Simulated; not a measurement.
# La on the Ti(0001) surface

La atoms on one face of a Ti(0001) slab of four planes, one for every nine atoms of the outermost plane. The atoms were relaxed with PBE. Deeper planes are drawn paler.

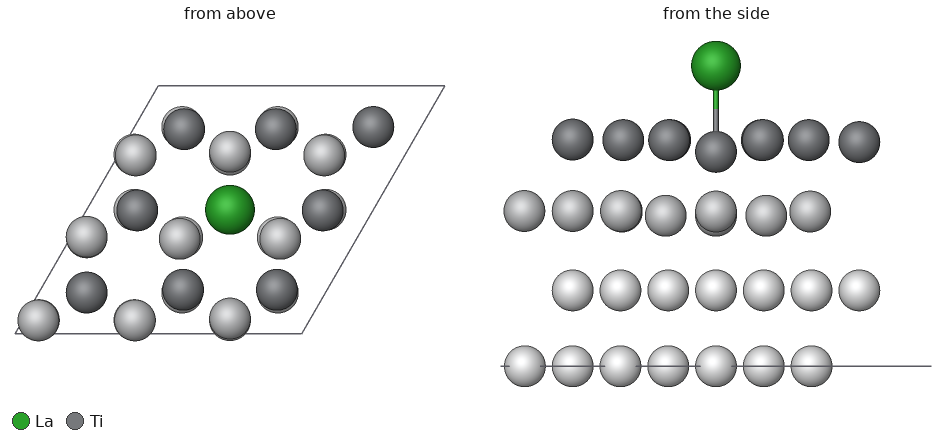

Each La sits on top of one atom, 2.34 Å above the outermost plane of Ti, with La–Ti distances of 2.66 Å. Whether another site would be lower in energy isn't told by this run.

Cost of the run (relaxation of atoms, PBE, LaTi36, 37 atoms, k-mesh 4×4×1, cutoff 420 eV): 27 min of wall time on 4 threads of Arm Neoverse V2, shared host.
